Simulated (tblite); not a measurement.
## Single-point calculation of Al3NH5OF (charge −1)

System: Al3NH5OF, charge −1, multiplicity 2.
Method: IPEA1-xTB, R-SCC, GBSA solvent toluene (tblite 0.8.0).

The geometry is that of the parent species in another charge or spin state. The geometry: force field.

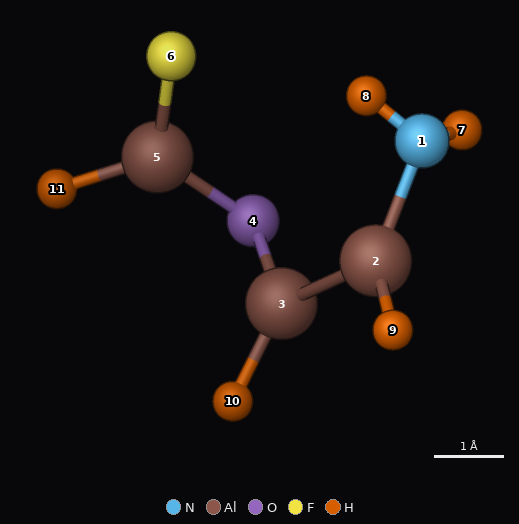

Figure 1. The input geometry (ball-and-stick view, seen at a tilt; atoms are numbered from 1 in the order of the input). Sticks mark near contacts.

Input (run.py)
```python
# IPEA1-xTB single point
import json
import numpy as np
from tblite.interface import Calculator

symbols = ["N", "Al", "Al", "O", "Al", "F", "H", "H", "H", "H", "H"]
numbers = np.array([7, 13, 13, 8, 13, 9, 1, 1, 1, 1, 1])
positions = np.array([
    [-2.323000, 1.049800, -0.117600],
    [-1.079200, 0.698600, -1.477200],
    [0.674800, -0.960500, -1.018200],
    [0.817200, -1.800500, 0.617100],
    [1.708700, -0.688600, 1.679300],
    [0.866400, 0.643400, 2.603400],
    [-2.811500, 0.193800, 0.113600],
    [-1.801100, 1.411400, 0.711400],
    [-1.115900, 1.479800, -2.837100],
    [1.844900, -1.256800, -2.064100],
    [3.283900, -0.827400, 1.810100],
]) / 0.52917721  # angstrom to bohr

xtb = Calculator("IPEA1-xTB", numbers, positions, charge=-1, uhf=1)
xtb.add("gbsa-solvation", "toluene")
res = xtb.singlepoint()

print(f"total energy: {res.get('energy'):.8f} Eh")
eps = np.atleast_2d(res.get("orbital-energies")) * 27.211386
occ = np.atleast_2d(res.get("orbital-occupations"))
filled = occ.sum(axis=0) if eps.shape[0] == 1 else occ[0]
homo = np.nonzero(filled > 0.5)[0].max()
print("  MO   occupation   energy/eV")
for i in range(max(0, homo - 4), min(eps.shape[1], homo + 5)):
    print(f"{i + 1:4d} {filled[i]:10.4f} {eps[0, i]:12.4f}")
mu = res.get("dipole") * 2.541746
print(f"dipole: {np.linalg.norm(mu):.4f} D, components " + " ".join(f"{c:.4f}" for c in mu))
q = res.get("charges")
print("Charges:", " ".join(f"{s}{i + 1}={c:+.4f}" for i, (s, c) in enumerate(zip(symbols, q))))
out = {k: np.asarray(res.get(k)).tolist() for k in ("energy", "gradient", "charges", "dipole", "orbital-energies", "orbital-occupations")}
out.update(symbols=symbols, positions=(positions * 0.529177210903).tolist())
json.dump(out, open("results.json", "w"))
```

Run as:
```bash
python run.py
```

Log
```
------------------------------------------------------------
  cycle        total energy    energy error   density error
------------------------------------------------------------
      1     -20.44491834364  -2.0515339E+01   5.3815875E-01
      2     -20.69730642919  -2.5238809E-01   2.9532517E-01
      3     -20.69184946902   5.4569602E-03   2.4430679E-01
      4     -21.07107010751  -3.7922064E-01   6.3794556E-02
      5     -21.08304305162  -1.1972944E-02   2.5626807E-02
      6     -21.08417712020  -1.1340686E-03   1.2667208E-02
      7     -21.08480392656  -6.2680636E-04   3.3335443E-03
      8     -21.08483208160  -2.8155047E-05   4.3335925E-04
      9     -21.08483263063  -5.4902292E-07   1.0949690E-04
     10     -21.08483267946  -4.8830362E-08   2.3108282E-05
     11     -21.08483267999  -5.3242744E-10   1.4517597E-05
------------------------------------------------------------

 total:                                   0.008 sec
total energy: -21.08483268 Eh
  MO   occupation   energy/eV
  13     2.0000     -12.2815
  14     2.0000     -11.7649
  15     2.0000     -11.2379
  16     2.0000      -9.6549
  17     1.0000      -6.9028
  18     0.0000      -6.0662
  19     0.0000      -5.4498
  20     0.0000      -4.4815
  21     0.0000      -3.9310
dipole: 3.7201 D, components -1.2726 1.3528 -3.2233
Charges: N1=-0.4455 Al2=+0.1648 Al3=+0.1540 O4=-0.4264 Al5=+0.2145 F6=-0.4063 H7=+0.1301 H8=+0.1281 H9=-0.1722 H10=-0.1856 H11=-0.1556
```

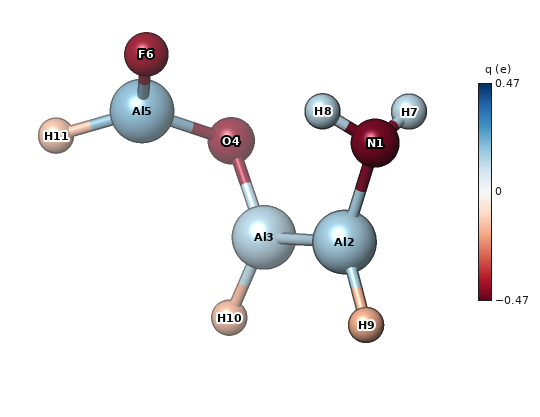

Figure 2. Mulliken charges, as the colour of each atom (ball-and-stick view, seen at a tilt; atoms are numbered from 1 in the order of the input). By element: N −0.45, Al +0.15 to +0.21, O −0.43, F −0.41 and H −0.19 to +0.13 e.

Key numbers

- outcome: converged
- total energy: −21.084833 hartree
- basis functions: 52
- largest force: 2.023 eV/Å
- hardware: 1 thread of Arm Neoverse V2, 24 GiB of memory available, shared host
- peak memory: 0.11 GiB

The tblite run behind this (11 atoms in its input) took 0.12 s of wall time on one thread of Arm Neoverse V2. The machine was shared with other jobs.
